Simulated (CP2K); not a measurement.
# Acrylic acid: C 1s absorption

The C K edge of one free molecule of acrylic acid (C₃H₄O₂), computed by linear-response time-dependent DFT in CP2K (PBE with 45 % exact exchange, aug-cc-pVDZ basis) at a relaxed geometry; the core level is corrected by the GW2X method. Each line is drawn as a Gaussian of 0.6 eV full width. Dashed lines mark the ionisation thresholds.

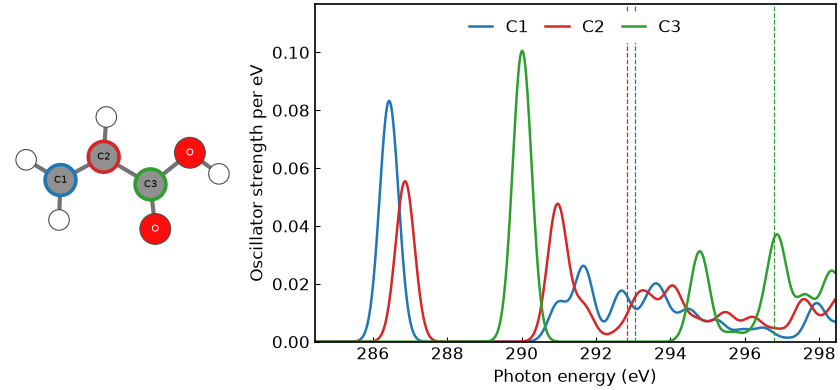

The first maxima lie at 286.4 eV for C1 (bonded to C and two H), 286.9 eV for C2 (bonded to two C and H) and 290.0 eV for C3 (bonded to C and two O). The level of C3 is the deepest: its ionisation energy, 296.8 eV, exceeds that of C2 by 3.9 eV. Against measured spectra such C 1s lines come out up to 2.5 eV too high, by how much varies from molecule to molecule. Vibrations aren't included. Past the threshold the finite basis replaces the continuum by separate lines, which shouldn't be read one by one.

Measured cost: 21 s on 2 threads of Arm Neoverse V2, shared host (CP2K, core-level spectrum, PBEh(45%), all-electron, C3H4O2, 9 atoms, basis aug-cc-pVDZ).
